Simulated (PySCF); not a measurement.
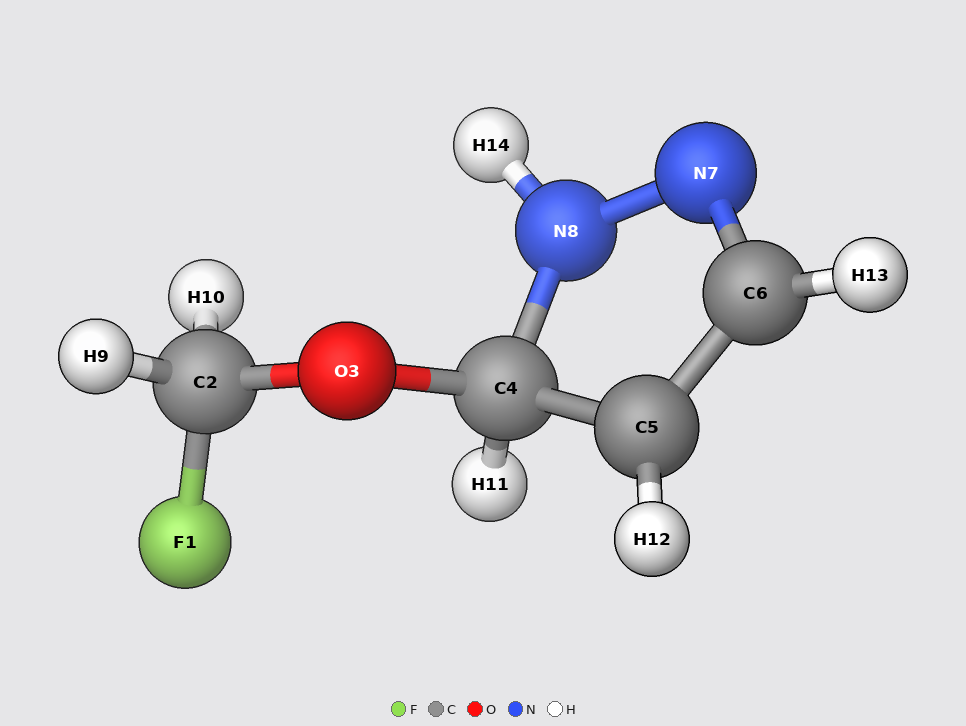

Charge 0, doublet. The computed structure is the end point of a GFN2-xTB optimisation. No frequency run is at hand to confirm it as a minimum. Properties computed with UKS B3LYP, pcH-1 on C F H N O, non-relativistic (PySCF 2.14.0).

Give the isotropic hyperfine couplings (Fermi-contact term alone) of F1, C2, O3, C4, C5, C6, N7, N8, H9, H10, H11, H12, H13, H14.

```json
{"atom": "F1", "isotope": "19F", "a_iso (MHz)": "4.0"}
{"atom": "C2", "isotope": "13C", "a_iso (MHz)": "−1.5"}
{"atom": "O3", "isotope": "17O", "a_iso (MHz)": "−65.2"}
{"atom": "C4", "isotope": "13C", "a_iso (MHz)": "−6.9"}
{"atom": "C5", "isotope": "13C", "a_iso (MHz)": "43.2"}
{"atom": "C6", "isotope": "13C", "a_iso (MHz)": "−34.7"}
{"atom": "N7", "isotope": "14N", "a_iso (MHz)": "19.6"}
{"atom": "N8", "isotope": "14N", "a_iso (MHz)": "15.5"}
{"atom": "H9", "isotope": "1H", "a_iso (MHz)": "4.9"}
{"atom": "H10", "isotope": "1H", "a_iso (MHz)": "−0.6"}
{"atom": "H11", "isotope": "1H", "a_iso (MHz)": "91.3"}
{"atom": "H12", "isotope": "1H", "a_iso (MHz)": "−33.6"}
{"atom": "H13", "isotope": "1H", "a_iso (MHz)": "6.7"}
{"atom": "H14", "isotope": "1H", "a_iso (MHz)": "−9.3"}
```

Time and hardware: the PySCF run behind this (14 atoms in its input) took 57 s of wall time on one thread of Arm Neoverse V1, with a peak memory of 0.97 GiB. The host was shared, so the time is rough.
